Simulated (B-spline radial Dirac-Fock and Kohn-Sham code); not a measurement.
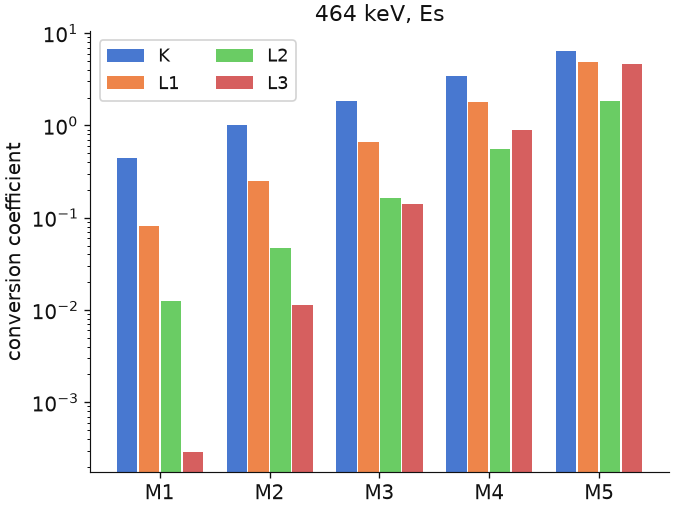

Figure. Internal conversion coefficients by shell for magnetic multipoles at a transition energy of 464 keV (K and L shells). The figure is for einsteinium (Z = 99). Level of theory: a Dirac–Hartree–Slater potential of the neutral atom, no hole, surface-current nucleus; calculated with a B-spline radial code.

The shells shown sum to 0.538 (M1), 1.32 (M2), 2.83 (M3), 6.68 (M4), 17.7 (M5). The largest bar is K for M1, K for M2, K for M3, K for M4, K for M5.
